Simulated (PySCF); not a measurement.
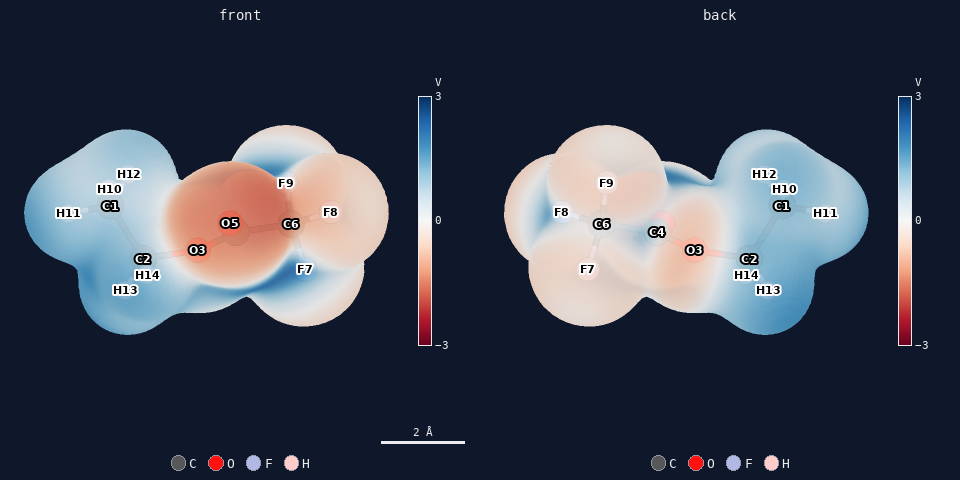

C4H5F3O2. The molecular electrostatic potential painted on the density surface at 0.004 e/bohr³, seen from the front and from behind; red is negative and blue positive.

Geometry: PBE0-D3(BJ)/def2-SVP.

Computed with PySCF, PBE0/pcSseg-1, SCF density, in a chloroform solvent model, non-relativistic.

Input

```
{"job": {"xc": "PBE0", "basis": "pcSseg-1", "solvent": "chloroform", "kind": "nmr", "pop": true}, "charge": 0, "multiplicity": 1}
C     -2.201185    -0.122519     0.407848
C     -0.946462    -0.846331     0.832958
O      0.165115    -0.485607    -0.000610
C      0.839921     0.597536     0.335888
O      0.646181     1.305934     1.279962
C      1.954105     0.853447    -0.696704
F      2.701541    -0.232642    -0.864824
F      2.728726     1.845571    -0.296682
F      1.416791     1.177288    -1.872125
H     -2.425290    -0.315935    -0.651031
H     -3.053078    -0.470260     1.010256
H     -2.098690     0.961866     0.558386
H     -1.041712    -1.933325     0.711420
H     -0.688127    -0.621274     1.878104
```

Run with:

```sh
OMP_NUM_THREADS=1 python ens_run.py task.json out
```

Describe the electrostatic potential map.

Answer. The most negative region (about −1.7 V, or −39 kcal/mol for a unit charge) lies over O5, the most positive (about +2.2 V, or +51 kcal/mol for a unit charge) over C4 and C6. O5 is a likely acceptor of a hydrogen bond.

The PBE0/pcSseg-1 NMR shielding run behind this (14 atoms in its input) took 58 s of wall time on one thread of Intel Xeon Platinum 8259CL, with a peak memory of 1.1 GiB. The host was shared with other jobs.
